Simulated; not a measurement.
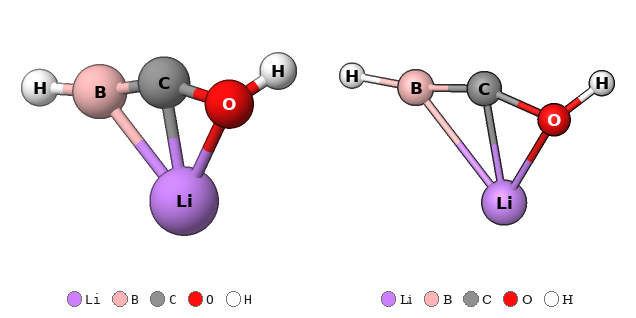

Both panels show the same species.

The computed structure is the end point of a PBE0-D4/def2-TZVP optimisation. No frequency run is at hand to confirm it as a minimum.

**Give the formula.**

CH₂BLiO, 6 atoms: 1 carbon, 2 hydrogen, 1 boron, 1 lithium and 1 oxygen.

**How many sets of symmetry-equivalent atoms are there?**

6: 1 Li, 1 B, 1 C, 1 O, 1 H, 1 H.

**What is the point group of this geometry?**

C1.

**How many bonds of each kind are drawn?**

1 B–Li, 1 C–B, 1 Li–O, 1 B–H, 1 C–O, 1 C–Li, 1 O–H. Sticks follow a distance rule.

Timing: the PBE0-D4/def2-TZVP run behind this (6 atoms in its input) needed 33 s of wall time on 2 threads of Arm Neoverse N1. The host was shared, so the time is rough. The program was a development build.
